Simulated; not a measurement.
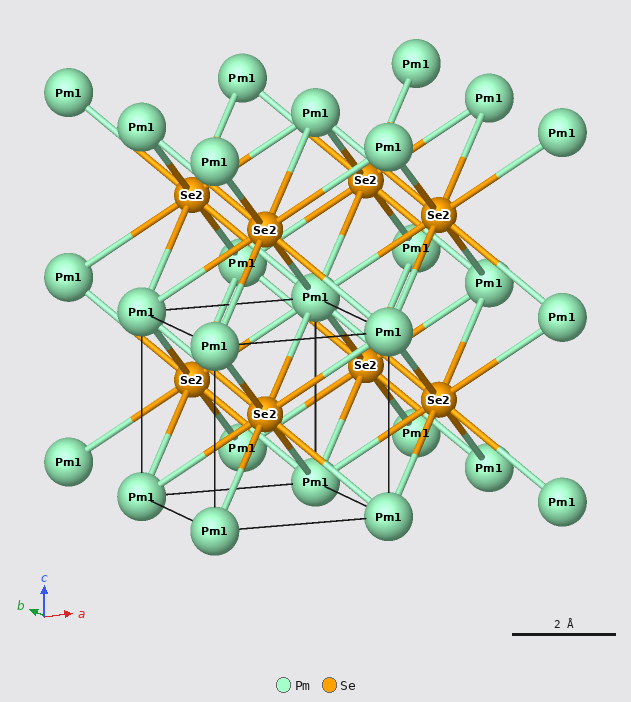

*The input geometry (ball-and-stick view of the cell of the calculation, repeated 2 × 2 × 2, seen slightly off an axis; atoms are numbered from 1 in the order of the input). An atom can appear more than once, as a periodic image.*

Near neighbours in the periodic cell (some may lie outside the picture): Pm has 8 Se at 3.19 Å; Se has 8 Pm at 3.19 Å.

**Single-point calculation, with input and output: PmSe (part 1 of 2)**

- system: PmSe (Pm-3m, 2 atoms in the cell)
- method: DFT r2SCAN, scalar-relativistic, plane waves, PAW

The structure was built on a prototype by a generator; it need not be a known phase. The run did not end well. It belongs to a series of runs on one base structure; here: volume 24.950 Å³/atom. Figures and captions count atoms from 1; the log counts them from 0 in places.

### Output
```
Warning: where an SCF of this run starts from atoms to list the orders of its open shells, Pm (site 0, from 0) starts with 4.20 μB on its 4f shell and 0.80 μB on its 5d shell, in the place of the 5.14 μB that the deck gives it: its open shells can hold no more by Hund's first rule. To start from spheres of the given moment, type scf.initial_density.shell_occupations: []
Pm: projections on atomic orbitals take those of the free atom [Kr 4d10] 4f5 5s2 5p6 5d0 6s2, of charge +0.00 (hamiltonian.pseudopotentials.projection_atoms); the dataset's partial waves leave at most 2.4e-5 of an orbital's norm unspanned inside its sphere
band count auto-derived: 24 (N_el = 31.0; filled up to band 16; 23 by the electrons, moments and atoms)
Engine: dft, aarch64-unknown-linux-gnu
Pseudopotentials: kind: paw
Pseudopotential: Pm, paw, valence charge 15, recommended cutoff 590 eV (normal), Pm.paw
Pseudopotential: Se, paw, valence charge 16, recommended cutoff 500 eV (meta_gga), Se.paw
Functional definition: r2SCAN
  parameter k0 = 0.174
  parameter k1 = 0.065
  parameter a1 = 4.9479
  exchange = r2scan_x(k0 = k0, k1 = k1, a1 = a1)
  correlation = r2scan_c
Crystal: 2 atoms, lattice volume = 49.900 Å³
Basis set: ecut = 600 eV, 1743 PW (Γ), exchange–correlation on 144×144×144 points (64 copies of the dense FFT grid, shifted against one another)
Bands: 24, of which v1, the nominal top of the filled ones, is band 16 counted from 1 (15 counted from 0)
Symmetry: 48 space group operations
Space group: Pm-3m (ITA 221), of the structure as read, at distance tolerance 3.7e-5 Å
Magnetic group: BNS 221.92 (UNI 1594), of the structure as read, at distance tolerance 3.7e-5 Å
k-points: 56 of 1000
Non-local potential: Pm, projectors of the file, l = 0: 3, l = 1: 3, l = 2: 3, l = 3: 4
Non-local potential: Se, projectors of the file, l = 0: 2, l = 1: 2, l = 2: 3, l = 3: 1
PAW form: soft (Blöchl's): semilocal exchange-correlation on the pseudo side does not see the compensation charge
PAW frozen core: Pm, regenerated for the run's functional (the file was generated under x = pbe(κ = 0.804, μ = 0.2195149727645171), c = pbe(β = 0.06672455060314922))
PAW frozen core: Se, regenerated for the run's functional (the file was generated under x = pbe(κ = 0.804, μ = 0.2195149727645171), c = pbe(β = 0.06672455060314922))
PAW one-centre angular grid: Pm, 2702 points (default); XC on 289 of its mesh's 879 points in the sphere
PAW one-centre angular grid: Se, 590 points (default); XC on 160 Gauss nodes
Initial density: superposition of atomic densities (chi_scale 0.1, normalization cell)
Starting moments: Σ|m| = 5.14 μB on 1 of 2 sites
Initial wavefunctions: pseudopotential atomic-orbital guess
Functional: x = r2scan, c = r2scan; τ floored in thin density (d = 2e-4 eV/Å³)
iter 1 solved again at ethr=1.26e-3 eV; its pass at ethr=3.10e-3 eV (dr2=3.90e-1 eV) is discarded
```

Cost: the r2SCAN single point behind this (2 atoms in its input) was stopped at its time limit after 7.1 min of wall time on 2 threads of Arm Neoverse V2, with a peak memory of 2.3 GiB. Launch command: `dft run input.yaml --threads 2 --pin off --max-ram 2662MiB --backend cpu --events-out ev --progress --plain --runs-dir out`. The host was shared with other jobs. The program was a development build.
